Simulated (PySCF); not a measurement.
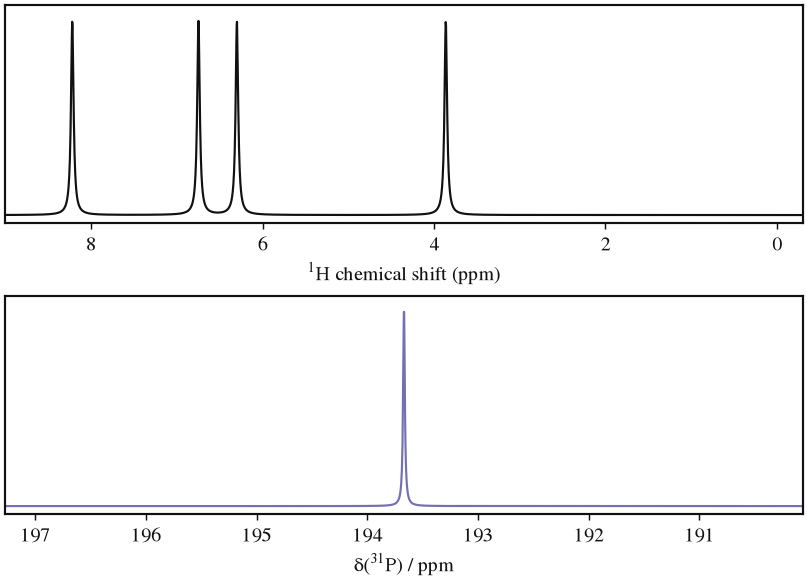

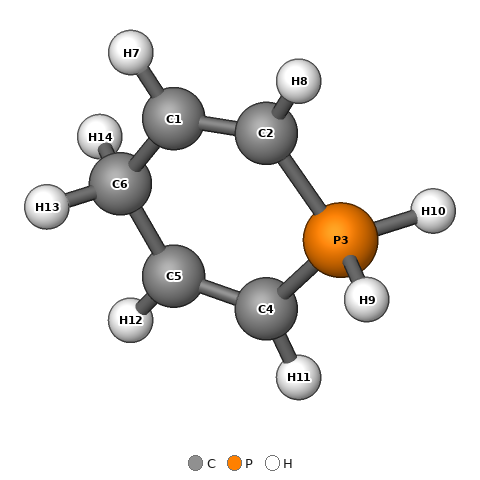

Spectrum and numbered structure of C₅H₈P⁺, SMILES C1=C[PH2+]C=CC1. GIAO shifts, PBE0/pcSseg-1 with PySCF 2.14.0, at a GFN2-xTB geometry (no frequency check), against TMS for ¹H and PH₃ for ³¹P computed at the same level (³¹P: the usual scale starts at 85 % H₃PO₄ instead). Gas phase, fully decoupled, line heights follow the number of nuclei, widths are arbitrary (no quadrupolar broadening); values of one conformer, averaged over methyl-type rotors and exact or near symmetry.

> Which ¹H nuclei are the least shielded, and which the most?

Least shielded: H7 and H12 at 8.22 ppm. Most shielded: H13 and H14 at 3.86 ppm.

> Where does the ³¹P line lie?

At 193.7 ppm (P3).

Known limits of this run: the tight-binding geometry is rougher than a DFT one and adds to the error.

Run time: the PBE0/pcSseg-1 NMR shielding run behind this (14 atoms in its input) needed 14 s (wall time) on one thread of Arm Neoverse V1, with a peak memory of 0.71 GiB. The host was shared with other jobs, which can slow a run.
